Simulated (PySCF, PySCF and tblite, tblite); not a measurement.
**C3H5O+: a path driven as rotation about a bond, and NMR exchange**

Aim: the barrier and rate of rotation about a bond in C3H5O+ (`C=C[CH+]O`), and what it does to NMR lines.

Computed with tblite 0.8.0 (tight binding) and PySCF 2.14.0 (DFT, with response routines of our own); each step states its level. Atoms count from 0 throughout.

### 1 The molecule as given

9 atoms, charge 1, multiplicity 1; geometry from: force field or distance geometry start.

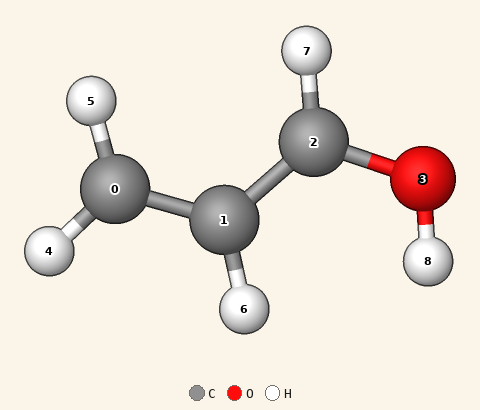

The starting geometry (carbon grey, oxygen red, hydrogen white), atoms numbered.

### 2 GFN2-xTB relaxation, start minimum

Job settings and geometry (Å):

```
{"job": {"xc": "GFN2-xTB", "basis": "xTB", "kind": "relax"}, "charge": 1, "multiplicity": 1}
C      1.518200     0.034500    -0.333400
C      0.248500    -0.352600    -0.107300
C     -0.847100     0.535300    -0.161300
O     -2.113000     0.077200     0.078200
H      2.330000    -0.671400    -0.265700
H      1.748700     1.063400    -0.590500
H      0.065900    -1.393800     0.150400
H     -0.812700     1.595400    -0.397000
H     -2.124900    -0.882100     0.299400
```

Command:

```console
OMP_NUM_THREADS=1 python ens_run.py task.json out
```

This one command runs the whole study; its stages follow in the order run.

What it wrote:

```text
step      E/eV     max force
  0    -340.25910    4.446
  1    -340.50759    1.394
  2    -340.53206    0.469
  3    -340.53954    0.280
  4    -340.54675    0.228
  5    -340.54909    0.189
  6    -340.55268    0.179
  7    -340.55593    0.164
  8    -340.55912    0.172
  9    -340.56201    0.201
 10    -340.56485    0.233
 11    -340.56744    0.194
 12    -340.56941    0.123
 13    -340.57069    0.107
 14    -340.57175    0.118
 15    -340.57274    0.105
 16    -340.57339    0.070
 17    -340.57372    0.046
 18    -340.57395    0.053
 19    -340.57420    0.051
 20    -340.57444    0.043
 21    -340.57461    0.039
 22    -340.57472    0.032
 23    -340.57480    0.031
 24    -340.57483    0.016
 25    -340.57484    0.005
 26    -340.57484    0.003
```

Relaxing gained 0.316 eV and moved the atoms by 0.09 Å on average (rms).

### 3 Relaxed scan, rotation

Job settings and geometry (Å):

```
{"job": {"xc": "GFN2-xTB", "basis": "xTB", "coordinate": [["t", [0, 1, 2, 3], 0.25], ["t", [0, 1, 2, 7], 0.25], ["t", [6, 1, 2, 3], 0.25], ["t", [6, 1, 2, 7], 0.25]], "kind": "drive"}, "charge": 1, "multiplicity": 1}
C      1.503844     0.060169    -0.336594
C      0.259847    -0.402818    -0.088600
C     -0.865063     0.452691    -0.145054
O     -2.063719     0.134617     0.064698
H      2.363472    -0.592787    -0.294741
H      1.691724     1.094884    -0.585592
H      0.102988    -1.447455     0.158872
H     -0.721057     1.507883    -0.393612
H     -2.258474    -0.801190     0.293402
```

What it wrote:

```text
point  coordinate     E/eV
  0     14.500     -340.54708
  1     29.000     -340.46709
  2     43.700     -340.34455
  3     58.800     -340.20353
  4     74.300     -340.08862
  5     90.200     -340.05882
  6    105.700     -340.11909
  7    121.000     -340.22800
  8    135.800     -340.33550
  9    150.400     -340.40788
 10    165.100     -340.43772
 11    180.000     -340.44241
```

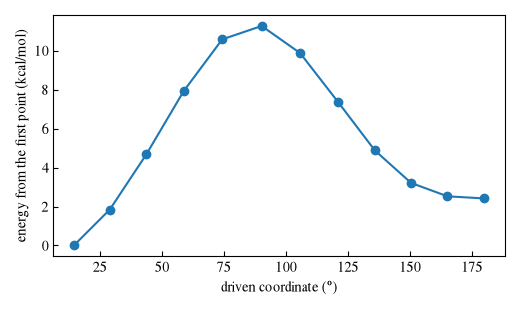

Energy along the scan.

### 4 Nudged elastic band, leg 1

Changed since step 3:

```diff
@@ -1,2 +1,2 @@
-{"job": {"xc": "GFN2-xTB", "basis": "xTB", "coordinate": [["t", [0, 1, 2, 3], 0.25], ["t", [0, 1, 2, 7], 0.25], ["t", [6, 1, 2, 3], 0.25], ["t", [6, 1, 2, 7], 0.25]], "kind": "drive"}, "charge": 1, "multiplicity": 1}
+{"job": {"xc": "GFN2-xTB", "basis": "xTB", "kind": "neb"}, "charge": 1, "multiplicity": 1}
 C      1.503844     0.060169    -0.336594
```

What it wrote:

```text
image   E - E0 / eV
  0       0.0000
  1       0.1118
  2       0.3765
  3       0.5155
  4       0.3252
  5       0.1618
  6       0.1324
```

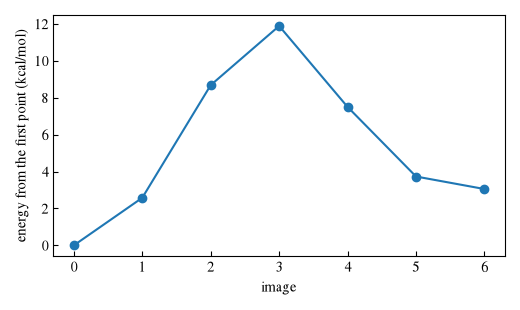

Energy along the band.

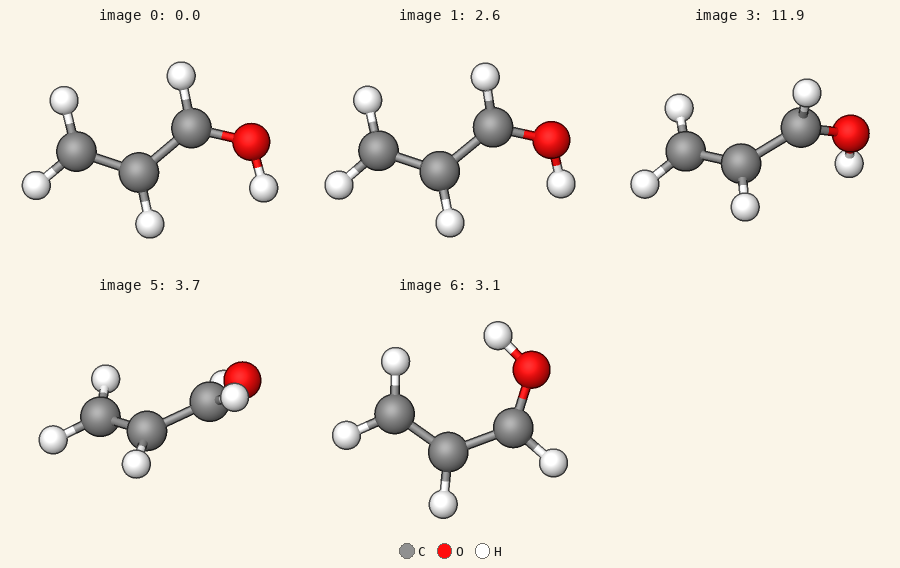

Images along the band, with energies in kcal/mol.

### 5 Saddle search, leg 1

Job settings and geometry (Å):

```
{"job": {"xc": "GFN2-xTB", "basis": "xTB", "kind": "saddle"}, "charge": 1, "multiplicity": 1}
C      1.471484     0.010667     0.122416
C      0.274170    -0.343989    -0.311473
C     -0.986643     0.344409    -0.311476
O     -1.891204     0.271510     0.546120
H      2.321537    -0.640637     0.010704
H      1.648988     0.961534     0.598888
H      0.143484    -1.301615    -0.831050
H     -1.253748     0.949072    -1.189695
H     -1.728070    -0.250951     1.365566
```

What it wrote:

```text
step      E/eV     max force
  0    -340.05933   0.0351
  1    -340.05678   0.0379
  2    -340.05682   0.0017
lowest wavenumbers (cm-1): -339.9 233.9 345.1 654.4 764.6 858.0
```

Point group C1; 1 imaginary mode, 340i cm⁻¹, carried by H6, H7, H8, C2. Steps downhill from it reached both ends.

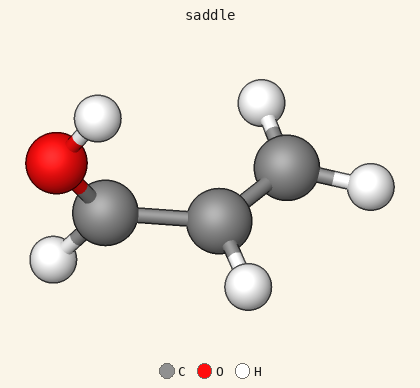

The saddle point.

### 6 Shieldings, start: PBE0/pcSseg-2

Job settings and geometry (Å):

```
{"job": {"kind": "nmr", "xc": "PBE0", "basis": "pcSseg-2", "pop": false}, "charge": 1, "multiplicity": 1}
C      1.503844     0.060169    -0.336594
C      0.259847    -0.402818    -0.088600
C     -0.865063     0.452691    -0.145054
O     -2.063719     0.134617     0.064698
H      2.363472    -0.592787    -0.294741
H      1.691724     1.094884    -0.585592
H      0.102988    -1.447455     0.158872
H     -0.721057     1.507883    -0.393612
H     -2.258474    -0.801190     0.293402
```

What it wrote:

```text
coarse grid: 7448 points
cycle   1  E = -192.0348160698  dE =  8.190e-01  |g| = 5.016e-01  |ddm| = 1.948e+00
cycle   2  E = -191.9752297450  dE =  5.959e-02  |g| = 7.719e-01  |ddm| = 6.323e-01
cycle   3  E = -192.0824053705  dE = -1.072e-01  |g| = 8.737e-02  |ddm| = 3.756e-01
cycle   4  E = -192.0835835342  dE = -1.178e-03  |g| = 4.280e-02  |ddm| = 6.758e-02
cycle   5  E = -192.0839906857  dE = -4.072e-04  |g| = 1.196e-02  |ddm| = 3.143e-02
cycle   6  E = -192.0840196361  dE = -2.895e-05  |g| = 5.345e-03  |ddm| = 9.867e-03
cycle   7  E = -192.0840271513  dE = -7.515e-06  |g| = 5.973e-04  |ddm| = 3.378e-03
final grid: 71696 points
cycle   8  E = -192.0808061607  dE = -6.611e-05  |g| = 7.444e-03  |ddm| = 3.457e-02
cycle   9  E = -192.0807887203  dE =  1.744e-05  |g| = 1.195e-02  |ddm| = 9.848e-03
cycle  10  E = -192.0808176925  dE = -2.897e-05  |g| = 1.573e-03  |ddm| = 6.364e-03
cycle  11  E = -192.0808181758  dE = -4.833e-07  |g| = 2.818e-04  |ddm| = 1.060e-03
cycle  12  E = -192.0808181852  dE = -9.368e-09  |g| = 1.978e-04  |ddm| = 2.566e-04
cycle  13  E = -192.0808181955  dE = -1.037e-08  |g| = 2.602e-05  |ddm| = 1.244e-04
cycle  14  E = -192.0808181957  dE = -1.590e-10  |g| = 8.169e-06  |ddm| = 1.991e-05
converged SCF energy = -192.0808181957

GIAO shielding tensors (ppm)
atom      isotropic    diamagn.    paramagn.     s11        s22        s33       span
  0 C      -19.297     251.466    -270.763   -157.415    -72.508    172.032    329.448
  1 C       46.043     257.282    -211.239    -44.281     29.802    152.607    196.889
  2 C      -29.545     252.020    -281.565   -141.276    -51.281    103.922    245.198
  3 O       38.191     380.360    -342.169   -150.391    -18.730    283.692    434.084
  4 H       22.390      27.987      -5.598     17.259     23.450     26.460      9.201
  5 H       22.711      29.465      -6.754     16.903     24.214     27.017     10.114
  6 H       24.229      31.743      -7.514     22.240     23.042     27.406      5.166
  7 H       22.322      28.634      -6.312     20.088     20.863     26.015      5.927
  8 H       20.865      27.887      -7.022     17.757     20.848     23.989      6.232
```

Wall time 16 s (1 thread of AMD EPYC 7R13, shared host); peak memory 0.73 GiB.

This run: HOMO -14.80 eV, LUMO -8.87 eV.

### 7 Shieldings, saddle of leg 1: PBE0/pcSseg-2

Job settings and geometry (Å):

```
{"job": {"kind": "nmr", "xc": "PBE0", "basis": "pcSseg-2", "pop": false}, "charge": 1, "multiplicity": 1}
C      1.476610     0.016828     0.109372
C      0.273985    -0.341868    -0.305396
C     -0.983470     0.353076    -0.308581
O     -1.899791     0.258720     0.534338
H      2.322192    -0.641170     0.004791
H      1.660674     0.971994     0.574078
H      0.130592    -1.320256    -0.780251
H     -1.236409     0.983345    -1.172749
H     -1.744383    -0.280669     1.344398
```

What it wrote:

```text
coarse grid: 7448 points
cycle   1  E = -191.9887166782  dE =  8.782e-01  |g| = 5.559e-01  |ddm| = 1.958e+00
cycle   2  E = -191.8881572654  dE =  1.006e-01  |g| = 9.238e-01  |ddm| = 7.566e-01
cycle   3  E = -192.0532623864  dE = -1.651e-01  |g| = 1.134e-01  |ddm| = 4.318e-01
cycle   4  E = -192.0556734105  dE = -2.411e-03  |g| = 4.340e-02  |ddm| = 9.172e-02
cycle   5  E = -192.0560687901  dE = -3.954e-04  |g| = 7.302e-03  |ddm| = 2.963e-02
cycle   6  E = -192.0560775953  dE = -8.805e-06  |g| = 3.321e-03  |ddm| = 6.866e-03
cycle   7  E = -192.0560801041  dE = -2.509e-06  |g| = 9.539e-04  |ddm| = 2.290e-03
final grid: 71696 points
cycle   8  E = -192.0528099028  dE = -6.058e-05  |g| = 7.123e-03  |ddm| = 2.593e-02
cycle   9  E = -192.0527955398  dE =  1.436e-05  |g| = 1.122e-02  |ddm| = 9.266e-03
cycle  10  E = -192.0528204067  dE = -2.487e-05  |g| = 1.531e-03  |ddm| = 5.412e-03
cycle  11  E = -192.0528208547  dE = -4.480e-07  |g| = 1.926e-04  |ddm| = 8.911e-04
cycle  12  E = -192.0528208605  dE = -5.803e-09  |g| = 1.231e-04  |ddm| = 1.923e-04
cycle  13  E = -192.0528208642  dE = -3.713e-09  |g| = 2.806e-05  |ddm| = 8.264e-05
cycle  14  E = -192.0528208644  dE = -1.660e-10  |g| = 7.946e-06  |ddm| = 2.051e-05
converged SCF energy = -192.0528208644

GIAO shielding tensors (ppm)
atom      isotropic    diamagn.    paramagn.     s11        s22        s33       span
  0 C       38.298     252.243    -213.944    -75.525      5.365    185.056    260.582
  1 C       52.275     260.238    -207.963    -38.752     76.208    119.369    158.122
  2 C      -65.361     251.519    -316.880   -232.269    -77.330    113.515    345.784
  3 O      -43.556     381.506    -425.062   -318.336    -84.419    272.087    590.423
  4 H       24.444      28.802      -4.358     21.845     24.526     26.961      5.115
  5 H       24.877      30.020      -5.143     21.420     25.008     28.203      6.783
  6 H       24.610      29.661      -5.051     23.325     24.749     25.755      2.430
  7 H       20.814      26.687      -5.873     16.690     20.135     25.618      8.928
  8 H       19.000      27.799      -8.799     18.054     18.367     20.579      2.525
```

Wall time 19 s (1 thread of AMD EPYC 7R13, shared host); peak memory 0.95 GiB.

In short: HOMO -14.04 eV, LUMO -8.82 eV.

Orbitals, density, ELF and potential are computed afterwards from the orbital file.

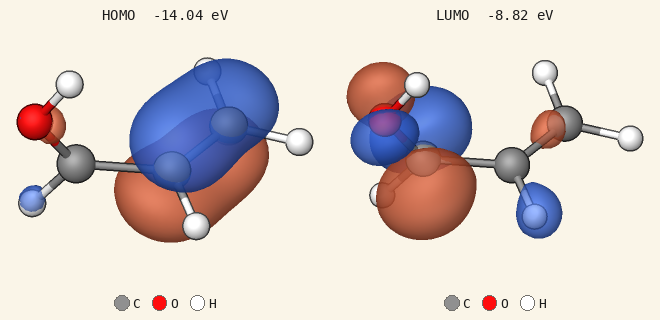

PBE0/pcSseg-2 orbitals near the gap, drawn at the value that encloses 70 % of each; the two colours are the two signs.

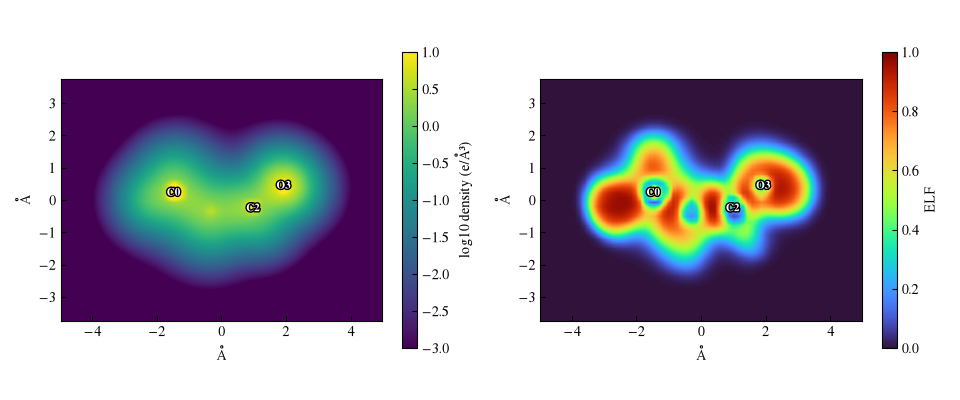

Density (left) and ELF (right) in a plane through or near 3 of the atoms.

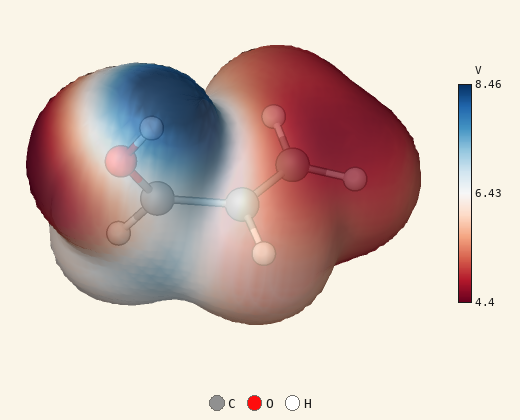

Electrostatic potential on the surface of density 0.002 e/bohr³; red is low, blue high. It runs from 4.40 V near O3 to 8.46 V near H8.

### 8 Shieldings, end: PBE0/pcSseg-2

Job settings and geometry (Å):

```
{"job": {"kind": "nmr", "xc": "PBE0", "basis": "pcSseg-2", "pop": false}, "charge": 1, "multiplicity": 1}
C      1.263924    -0.169838     0.176786
C      0.292945    -0.278971    -0.754814
C     -1.061666     0.102879    -0.543484
O     -1.574548     0.587688     0.495953
H      2.274586    -0.478110    -0.045825
H      1.109739     0.218043     1.175040
H      0.527616    -0.677837    -1.732521
H     -1.771798    -0.027431    -1.364855
H     -0.992863     0.731758     1.274573
```

What it wrote:

```text
coarse grid: 7448 points
cycle   1  E = -192.0252132631  dE =  8.249e-01  |g| = 5.095e-01  |ddm| = 1.949e+00
cycle   2  E = -191.9628107913  dE =  6.240e-02  |g| = 7.883e-01  |ddm| = 6.014e-01
cycle   3  E = -192.0740432306  dE = -1.112e-01  |g| = 9.602e-02  |ddm| = 3.601e-01
cycle   4  E = -192.0756760967  dE = -1.633e-03  |g| = 3.934e-02  |ddm| = 6.899e-02
cycle   5  E = -192.0760159136  dE = -3.398e-04  |g| = 8.427e-03  |ddm| = 2.813e-02
cycle   6  E = -192.0760275517  dE = -1.164e-05  |g| = 4.360e-03  |ddm| = 7.161e-03
cycle   7  E = -192.0760325635  dE = -5.012e-06  |g| = 9.035e-04  |ddm| = 2.983e-03
final grid: 71696 points
cycle   8  E = -192.0727987353  dE = -6.442e-05  |g| = 7.321e-03  |ddm| = 2.724e-02
cycle   9  E = -192.0727837327  dE =  1.500e-05  |g| = 1.151e-02  |ddm| = 9.243e-03
cycle  10  E = -192.0728098821  dE = -2.615e-05  |g| = 1.464e-03  |ddm| = 5.733e-03
cycle  11  E = -192.0728102853  dE = -4.031e-07  |g| = 1.904e-04  |ddm| = 9.171e-04
cycle  12  E = -192.0728102880  dE = -2.752e-09  |g| = 1.489e-04  |ddm| = 1.773e-04
cycle  13  E = -192.0728102938  dE = -5.803e-09  |g| = 2.792e-05  |ddm| = 1.002e-04
cycle  14  E = -192.0728102940  dE = -1.925e-10  |g| = 7.976e-06  |ddm| = 1.864e-05
converged SCF energy = -192.0728102940

GIAO shielding tensors (ppm)
atom      isotropic    diamagn.    paramagn.     s11        s22        s33       span
  0 C        0.402     252.872    -252.470   -133.152    -52.832    187.190    320.342
  1 C       49.055     256.843    -207.788    -69.215     54.792    161.587    230.802
  2 C      -25.979     250.146    -276.125   -141.113    -52.185    115.363    256.476
  3 O       48.084     381.920    -333.836   -184.144     -3.128    331.525    515.669
  4 H       22.969      28.215      -5.246     19.135     23.182     26.591      7.456
  5 H       23.116      31.852      -8.736     17.899     23.920     27.530      9.632
  6 H       23.614      29.696      -6.082     21.686     22.427     26.730      5.044
  7 H       22.219      26.648      -4.429     20.072     21.089     25.497      5.425
  8 H       19.901      29.726      -9.825     16.240     20.708     22.754      6.514
```

Run time: 15 s. Hardware: 1 thread of AMD EPYC 7R13, shared host; peak memory 0.74 GiB.

In short: HOMO -14.82 eV, LUMO -9.16 eV.

### 9 Kinetics and line shapes

Job settings and geometry (Å):

```
{"job": {"smiles": "C=C[CH+]O", "charge": 1, "mult": 1, "motion": "rotation", "what": "allyl or dienyl ion", "atoms": [1, 2], "drives": [{"terms": [["t", [0, 1, 2, 3], 0.25], ["t", [0, 1, 2, 7], 0.25], ["t", [6, 1, 2, 3], 0.25], ["t", [6, 1, 2, 7], 0.25]], "by": 180, "n": 12}], "study": "path", "level": {"kind": "nmr", "xc": "PBE0", "basis": "pcSseg-2"}, "fields": [60, 200, 900], "first": 0, "seed": 609, "kind": "path"}, "charge": 1, "multiplicity": 1}
C      1.503844     0.060169    -0.336594
C      0.259847    -0.402818    -0.088600
C     -0.865063     0.452691    -0.145054
O     -2.063719     0.134617     0.064698
H      2.363472    -0.592787    -0.294741
H      1.691724     1.094884    -0.585592
H      0.102988    -1.447455     0.158872
H     -0.721057     1.507883    -0.393612
H     -2.258474    -0.801190     0.293402
```

What it wrote:

```text
stationary points (kcal/mol above the start)
  n  kind          group   xTB      DFT    lowest mode
  0  minimum      Cs       0.00     0.00     174.1
  1  saddle       C1      11.95    17.57    -339.9
  2  minimum      Cs       3.05     4.94      67.5

GFN2-xTB energies: T/K, barrier G, reaction G (kcal/mol), k forward, k back (1/s)
 150.00    10.90     2.72   0.000818        7.5
 200.00    10.93     2.67       9.51    7.8e+03
 250.00    10.97     2.62   2.68e+03   5.22e+05
 298.15    11.02     2.58   1.03e+05   8.06e+06
 350.00    11.09     2.54   1.74e+06   6.73e+07
 400.00    11.16     2.51   1.33e+07   3.13e+08
 500.00    11.34     2.46   2.31e+08   2.76e+09

PBE0/pcSseg-2 + D3(BJ) energies: T/K, barrier G, reaction G (kcal/mol), k forward, k back (1/s)
 150.00    16.53     4.61   5.19e-12   2.71e-05
 200.00    16.56     4.56   6.76e-06      0.647
 250.00    16.60     4.51     0.0323        284
 298.15    16.65     4.47       7.77   1.47e+04
 350.00    16.72     4.43        533   3.13e+05
 400.00    16.79     4.40   1.12e+04   2.85e+06
 500.00    16.96     4.35   8.03e+05   6.42e+07
```

Barriers by level (kcal/mol; entropies in cal/(mol K)). Zero-point and thermal terms come from xTB in every row. ΔG‡ leaves symmetry out; the rate counts equivalent paths (a factor of 2); effective ΔG‡, where given, is the barrier that would give that rate by Eyring's equation alone:

```tsv
level	ΔE‡	with zero-point	ΔH‡	ΔS‡	ΔG‡ (298 K)	ΔE of reaction	k at 298 K (1/s)	effective ΔG‡
GFN2-xTB	11.95	10.90	10.65	-1.2	11.02	3.05	1e+05	10.61
PBE0/pcSseg-2 + D3(BJ)	17.57	16.52	16.28	-1.2	16.65	4.94	7.8	16.24
```

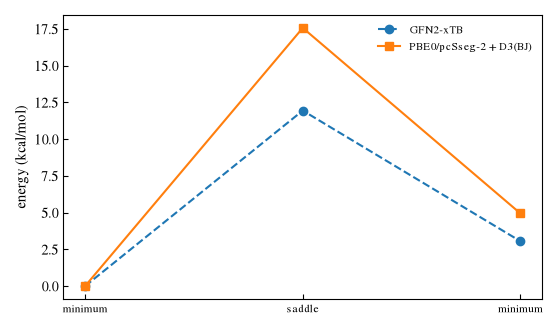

The xTB stationary points, at both levels.

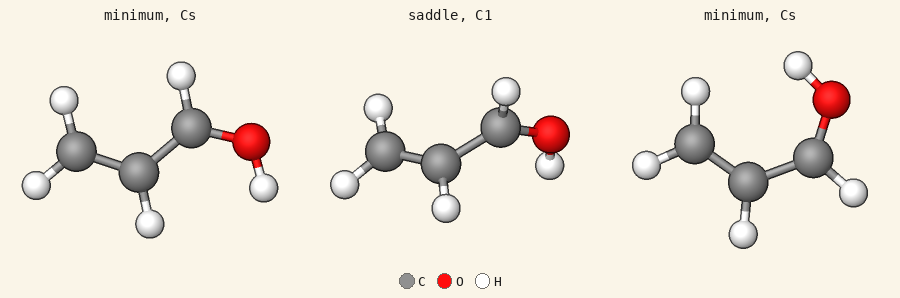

The stationary points in order.

Sites that the driver pairs across this motion, and where their lines would merge (no couplings; faster rotations, inversion at nitrogen or exchange between molecules can average them sooner):

```tsv
nucleus	sites: shielding (ppm)	proton frequency (MHz)	spread (Hz)	coalescence (K)	lines at 298 K
13C	C0: -19.3; C0 (end): 0.4	900	4459	not given	–
17O	O3: 38.2; O3 (end): 48.1	900	1208	not given	–
1H	H8: 20.86; H8 (end): 19.90	900	868	not given	–
13C	C2: -29.5; C2 (end): -26.0	900	807	not given	–
13C	C1: 46.0; C1 (end): 49.1	900	682	not given	–
1H	H6: 24.23; H6 (end): 23.61	900	554	not given	–
1H	H4: 22.39; H4 (end): 22.97	900	522	not given	–
1H	H5: 22.71; H5 (end): 23.12	900	364	not given	–
```

A dash: the driver gave no coalescence for this row (it judged the minor form too scarce).

Rows that set an atom against itself at the end compare its shielding in the two forms.

Lines of quadrupolar nuclei are broad, so their coalescence could hardly be seen.

(Continued in part 2 of 2.)
